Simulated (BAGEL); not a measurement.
**HF/3-21G (density fitting with qzvpp-jkfit) run of C2H3BClO− (SMILES C#C[BH-](O)Cl)**

Aim: the energy change on altering one bond length of C2H3BClO− at HF/3-21G (density fitting with qzvpp-jkfit), from 2 runs. 

The results are computed with BAGEL 1.2.2.

4 further runs of the same task are left out: 4 that didn't finish.

**1. Starting point**

C2H3BClO−: 8 atoms, total charge -1, spin state singlet. SMILES: `C#C[BH-](O)Cl`. The shape is that of a GFN2-xTB optimisation. This is one conformer, not always the lowest.

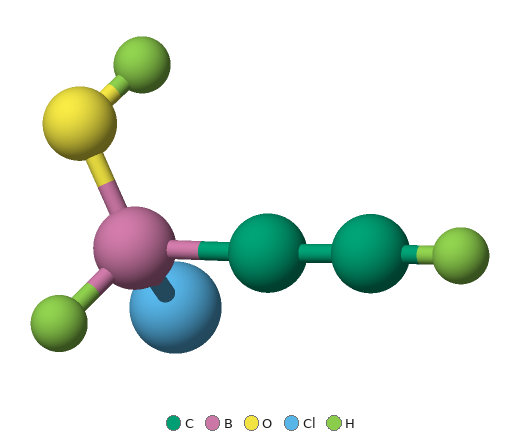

Viewed from a chosen angle; carbon teal, boron pink, oxygen yellow, chlorine blue, hydrogen green.

**2. The energy at HF/3-21G (density fitting with qzvpp-jkfit)**

Contents of input.json:

```json
{ "bagel" : [

{
  "title" : "molecule",
  "basis" : "3-21g",
  "df_basis" : "qzvpp-jkfit",
  "angstrom" : "true",
  "geometry" : [
    { "atom" : "C", "xyz" : [      -0.196040,       1.124900,       1.618570 ] },
    { "atom" : "C", "xyz" : [       0.107710,       0.494530,       0.640580 ] },
    { "atom" : "B", "xyz" : [       0.454340,      -0.348130,      -0.637670 ] },
    { "atom" : "O", "xyz" : [      -0.100980,      -1.672050,      -0.652340 ] },
    { "atom" : "Cl", "xyz" : [      -0.406480,       0.712710,      -2.107740 ] },
    { "atom" : "H", "xyz" : [      -0.449160,       1.690210,       2.474070 ] },
    { "atom" : "H", "xyz" : [       1.618170,      -0.369320,      -0.918960 ] },
    { "atom" : "H", "xyz" : [      -1.027560,      -1.632840,      -0.416520 ] }
  ]
},

{
  "title" : "hf",
  "charge" : -1
},

{
  "title" : "print",
  "file" : "orbitals.molden",
  "orbitals" : "true"
}

]}
```

The run is started by

```
$ BAGEL_NUM_THREADS=1 BAGEL input.json > input.out
```

The program printed:

```text
* using 1 threads per process

  ===============================================================
  ===============================================================

  *** Geometry ***

  { "atom" : "C", "xyz" : [     -0.370462,      2.125753,      3.058654 ] },
  { "atom" : "C", "xyz" : [      0.203542,      0.934526,      1.210521 ] },
  { "atom" : "B", "xyz" : [      0.858578,     -0.657870,     -1.205022 ] },
  { "atom" : "O", "xyz" : [     -0.190825,     -3.159717,     -1.232744 ] },
  { "atom" : "Cl", "xyz" : [     -0.768136,      1.346827,     -3.983051 ] },
  { "atom" : "H", "xyz" : [     -0.848789,      3.194034,      4.675315 ] },
  { "atom" : "H", "xyz" : [      3.057898,     -0.697914,     -1.736583 ] },
  { "atom" : "H", "xyz" : [     -1.941807,     -3.085620,     -0.787109 ] },

  Number of auxiliary basis functions:      484

  Since a DF basis is specified, we compute 2- and 3-index integrals:
    o Being stored without compression. Storage requirement is 0.012 GB

  Number of basis functions:       55
  Number of electrons      :       45

    * METHOD: MOLECULE                             0.15

  *** RHF ***

  === Nuclear Repulsion ===
   174.3317996833

      * DIIS with orbital gradients will be used.

  === RHF iteration (3-21g) ===
      0       -633.25995314          0.02366505           0.03
      1       -633.38431812          0.01180947           0.03
      2       -633.41251737          0.00208181           0.03
      3       -633.41379818          0.00056748           0.03
      4       -633.41390398          0.00018759           0.03
      5       -633.41391369          0.00005403           0.03
      6       -633.41391481          0.00001420           0.03
      7       -633.41391495          0.00000337           0.03
      8       -633.41391496          0.00000179           0.03
      9       -633.41391496          0.00000084           0.03
     10       -633.41391496          0.00000045           0.03
     11       -633.41391496          0.00000027           0.03
     12       -633.41391496          0.00000010           0.03
     13       -633.41391496          0.00000003           0.03
     14       -633.41391496          0.00000001           0.03
    * SCF iteration converged.

    * Permanent dipole moment:
           (    0.667210,    -0.066584,    -1.157279) a.u.

    * METHOD: HF                                   0.58

    * METHOD: PRINT                                0.01

  ===============================================================
```

It took 0.88 s on 1 thread of Arm Neoverse V2, shared host.

**3. The distorted shape at the same level**

Contents of input.json:

```json
{ "bagel": [

{
  "title": "molecule",
  "basis": "3-21g",
  "df_basis": "qzvpp-jkfit",
  "angstrom": true,
  "geometry": [
    { "atom": "C", "xyz": [       0.836945,      -0.148109,       3.382655 ] },
    { "atom": "C", "xyz": [       1.140695,      -0.778479,       2.404665 ] },
    { "atom": "B", "xyz": [       1.487325,      -1.621139,       1.126415 ] },
    { "atom": "O", "xyz": [       0.932005,      -2.945059,       1.111745 ] },
    { "atom": "Cl", "xyz": [      -0.406480,       0.712710,      -2.107740 ] },
    { "atom": "H", "xyz": [       0.583825,       0.417201,       4.238155 ] },
    { "atom": "H", "xyz": [       2.651155,      -1.642329,       0.845125 ] },
    { "atom": "H", "xyz": [       0.005425,      -2.905849,       1.347565 ] }
  ]
},

{
  "title": "hf",
  "charge": -1
},

{
  "title": "print",
  "file": "orbitals.molden",
  "orbitals": true
}

]}
```

The run is started by

```
$ BAGEL_NUM_THREADS=1 BAGEL input.json > input.out
```

The program printed:

```text
* using 1 threads per process

  ===============================================================
  ===============================================================

  *** Geometry ***

  { "atom" : "C", "xyz" : [      1.581597,     -0.279885,      6.392292 ] },
  { "atom" : "C", "xyz" : [      2.155601,     -1.471112,      4.544158 ] },
  { "atom" : "B", "xyz" : [      2.810637,     -3.063509,      2.128616 ] },
  { "atom" : "O", "xyz" : [      1.761234,     -5.565355,      2.100894 ] },
  { "atom" : "Cl", "xyz" : [     -0.768136,      1.346827,     -3.983051 ] },
  { "atom" : "H", "xyz" : [      1.103269,      0.788396,      8.008952 ] },
  { "atom" : "H", "xyz" : [      5.009957,     -3.103552,      1.597055 ] },
  { "atom" : "H", "xyz" : [      0.010252,     -5.491259,      2.546529 ] },

  Number of auxiliary basis functions:      484

  Since a DF basis is specified, we compute 2- and 3-index integrals:
    o Being stored without compression. Storage requirement is 0.012 GB

  Number of basis functions:       55
  Number of electrons      :       45

    * METHOD: MOLECULE                             0.14

  *** RHF ***

  === Nuclear Repulsion ===
   133.9984831090

      * DIIS with orbital gradients will be used.

  === RHF iteration (3-21g) ===
      0       -633.19791972          0.02359156           0.03
      1       -633.33729000          0.01313442           0.03
      2       -633.37213518          0.00215983           0.03
      3       -633.37359578          0.00048991           0.03
      4       -633.37373208          0.00012015           0.03
      5       -633.37374119          0.00005634           0.03
      6       -633.37374239          0.00003645           0.03
      7       -633.37374309          0.00001174           0.03
      8       -633.37374324          0.00000560           0.03
      9       -633.37374327          0.00000316           0.03
     10       -633.37374328          0.00000099           0.03
     11       -633.37374328          0.00000032           0.03
     12       -633.37374328          0.00000011           0.03
     13       -633.37374328          0.00000004           0.03
     14       -633.37374328          0.00000002           0.03
     15       -633.37374328          0.00000001           0.03
     16       -633.37374328          0.00000001           0.03
    * SCF iteration converged.

    * Permanent dipole moment:
           (   -0.831997,     1.905292,    -4.655112) a.u.

    * METHOD: HF                                   0.64

    * METHOD: PRINT                                0.01

  ===============================================================
```

Wall time 0.94 s (1 thread of Arm Neoverse V2, shared host).

**4. Outcome**

Level: HF/3-21G (density fitting with qzvpp-jkfit).

| quantity | value |
| --- | --- |
| first shape: total energy | -633.41391 Eh |
| first shape: HOMO energy | -5.39 eV |
| first shape: LUMO energy | 10.06 eV |
| first shape: HOMO–LUMO gap (to an unbound level, set by the basis) | 15.44 eV |
| distorted shape: total energy | -633.37374 Eh |
| distorted shape: HOMO energy | -3.50 eV |
| distorted shape: LUMO energy | 5.20 eV |
| distorted shape: HOMO–LUMO gap (to an unbound level, set by the basis) | 8.69 eV |
| energy change with the B3–Cl5 bond stretched from 2.007 to 4.415 Å | 1.093 eV |

**Reading.** With the B3–Cl5 bond stretched from 2.007 to 4.415 Å the energy rises by 1.09 eV (25 kcal/mol). The first shape isn't relaxed at this level, so the change isn't measured from a minimum.
